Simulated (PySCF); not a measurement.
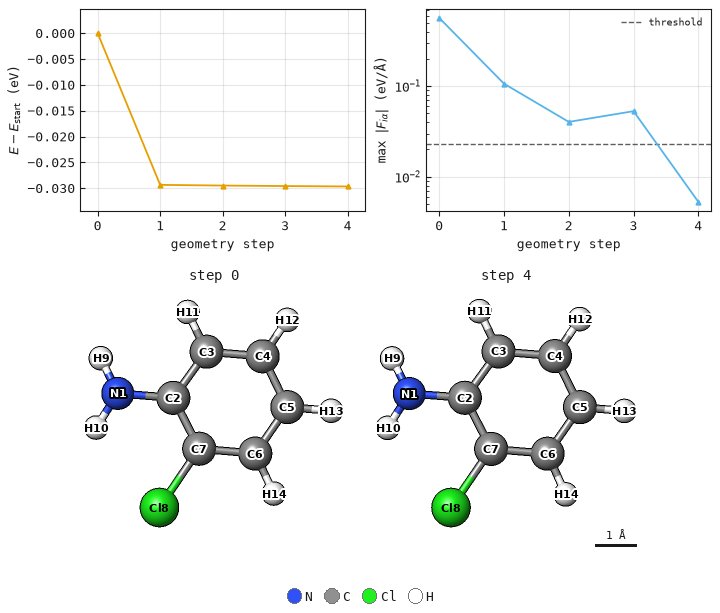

First and last geometry of a relaxation of C6H6ClN, with the history of the run. The picture is a ball-and-stick view, seen face on.

The start comes from GFN2-xTB.

Method: PBE0-D3(BJ)/def2-SVP geometry optimisation, gas phase (PySCF). 

**Did the run converge, and what did it change?**

It converged. After 4 geometry steps the energy has fallen by 0.030 eV. Largest force component: 0.57 eV/Å at the start, 0.0053 eV/Å at the end. H13 moves most after the best rigid fit: 0.032 Å. Largest moves by element: H 0.032 Å, C 0.017 Å, Cl 0.014 Å, N 0.014 Å. Near-neighbour distances that change, for instance: C3–H11 1.080 → 1.093 Å, C2–C3 1.397 → 1.407 Å, C3–C4 1.380 → 1.389 Å, N1–H10 1.008 → 1.012 Å. The run took of the order of 40 core-seconds on a shared host.

```tsv
step	E − E(0), eV	largest force component, eV/Å
0	0.0000	0.5656
1	-0.0293	0.1064
2	-0.0295	0.0403
3	-0.0296	0.0529
4	-0.0297	0.0053
```
